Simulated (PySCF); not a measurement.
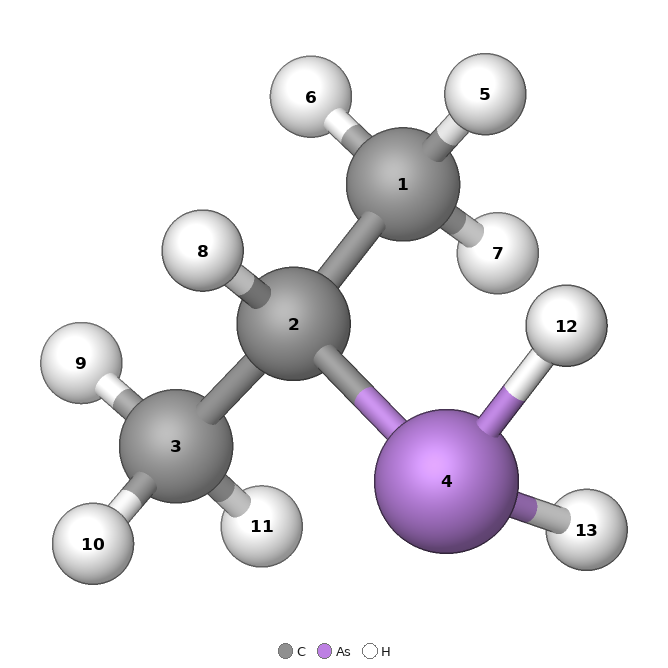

Computed geometry: PBE0-D3(BJ)/def2-SVP optimisation. No frequency run is at hand to confirm it as a minimum.

**Describe the coordination of atom 1.**

C1 has 4 neighbours (C2 at 1.52, H5 at 1.10, H6 at 1.10, H7 at 1.10 Å); the arrangement is tetrahedral.

**How are the neighbours of atom 2 arranged?**

C2 has 4 neighbours (C1 at 1.52, C3 at 1.52, As4 at 1.99, H8 at 1.10 Å); the arrangement is tetrahedral.

**Describe the coordination of atom 4.**

As4 has 3 neighbours (C2 at 1.99, H12 at 1.53, H13 at 1.53 Å); the arrangement is trigonal pyramidal.

**Describe the coordination of atom 3.**

C3 has 4 neighbours (C2 at 1.52, H9 at 1.10, H10 at 1.10, H11 at 1.10 Å); the arrangement is tetrahedral.

Cost: the PBE0-D3(BJ)/def2-SVP geometry optimisation behind this (13 atoms in its input) took 47 s of wall time on one thread of Arm Neoverse V1, with a peak memory of 0.52 GiB. The host was shared, so the time is rough.
